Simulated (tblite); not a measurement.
## Frequency calculation of C6H12Si (charge +1)

- system: C6H12Si, charge +1, multiplicity 2
- method: GFN2-xTB harmonic vibrations, gas phase (tblite 0.8.0)

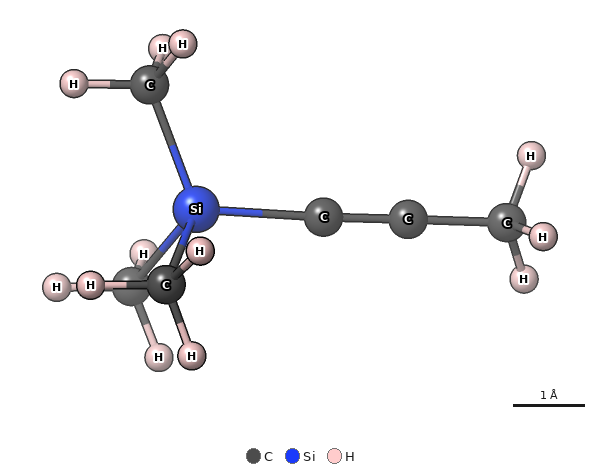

*The structure as given in the input (ball-and-stick view, seen at a tilt).*

Bond lengths as drawn: C–C 1.22 to 1.42 Å, C–H 1.08 to 1.09 Å and C–Si 1.84 to 1.96 Å.

### Input file
```
{"job": {"kind": "ir", "xc": "GFN2-xTB", "basis": "xTB"}, "charge": 1, "multiplicity": 2}
C      3.699210    -0.002554    -0.122041
C      2.278445    -0.004794    -0.085989
C      1.060169    -0.007108    -0.046602
Si    -0.777240    -0.037480    -0.043768
C     -1.530648    -1.002717    -1.484554
C     -1.394124    -0.705324     1.687239
C     -1.414786     1.795772     0.134048
H      4.056776     0.960129    -0.496018
H      4.063630    -0.791441    -0.780775
H      4.104821    -0.143826     0.881371
H     -1.210665    -2.042406    -1.478775
H     -2.618318    -0.993196    -1.444767
H     -1.232103    -0.581959    -2.442193
H     -1.074748    -1.738730     1.749667
H     -2.474934    -0.645931     1.732036
H     -0.955689    -0.131455     2.494088
H     -1.108517     2.321518    -0.763217
H     -0.982315     2.274745     1.004516
H     -2.495955     1.798380     0.211646
```

The first line tells a small driver script what to run in tblite; the rest is the geometry in Å.

Run on 1 CPU thread, shared host.

Launch command:
```bash
OMP_NUM_THREADS=1 python <driver script> task.json out
```

### What the program printed
```
mode    cm-1     km/mol
  1     -13.9      0.66
  2      57.4      0.54
  3      68.5      3.70
  4      73.7      2.15
  5      85.9      0.32
  6     108.6      0.31
  7     131.6      1.55
  8     143.7      8.78
  9     163.0      0.12
 10     179.2      3.10
 11     210.1     18.15
 12     334.5      1.54
 13     358.6      0.25
 14     501.9      5.05
 15     539.6     20.82
 16     615.3      3.14
 17     729.1     13.08
 18     743.5     24.72
 19     751.9     38.71
 20     773.5      0.86
 21     784.8     21.73
 22     788.0      4.70
 23     827.3     24.24
 24     935.8     57.77
 25     973.0     39.70
 26    1132.1     48.45
 27    1206.8    164.48
 28    1264.9     96.05
 29    1325.8    136.00
 30    1336.2     50.68
 31    1346.1     94.31
 32    1368.0     35.60
 33    1396.8      2.02
 34    1398.9     16.51
 35    1408.4      2.19
 36    1417.4     24.08
 37    1420.9     12.30
 38    1432.9      7.97
 39    2229.7    994.10
 40    2969.4     28.58
 41    2991.9     46.10
 42    3005.6     21.52
 43    3020.3      4.72
 44    3026.4      1.36
 45    3030.9      8.45
 46    3043.5      7.87
 47    3049.2     18.14
 48    3068.0      0.02
 49    3072.0      0.24
 50    3074.5      0.02
 51    3079.6      0.42
ZPE 400.801  H(298)-E 437.025  G(298)-E 299.140 kJ/mol  S 462.47 J/(mol K)
```

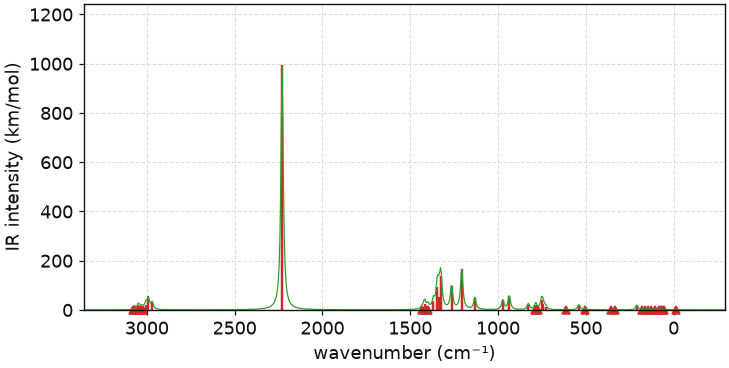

*Harmonic infrared spectrum, unscaled: sticks (degenerate modes added up, dark ones marked on the axis) with a Lorentzian envelope of 16 cm⁻¹ full width, scaled to the tallest stick; imaginary modes are drawn at negative wavenumbers.*

51 modes from 14i to 3080 cm⁻¹, 1 imaginary beyond 8i (14i cm⁻¹): not a clean minimum; so soft a mode can be a shallow saddle, an incomplete relaxation or noise of the force constants. The strongest line is at 2230 cm⁻¹ (994 km/mol).

### Key numbers

- outcome: converged
- total energy: −548.0332 eV
- zero-point energy: 95.7940 kcal/mol
- wall time: 0.7 s
- peak memory: 0.41 GiB

Hardware: one thread of Arm Neoverse V2. The machine was shared with other jobs.
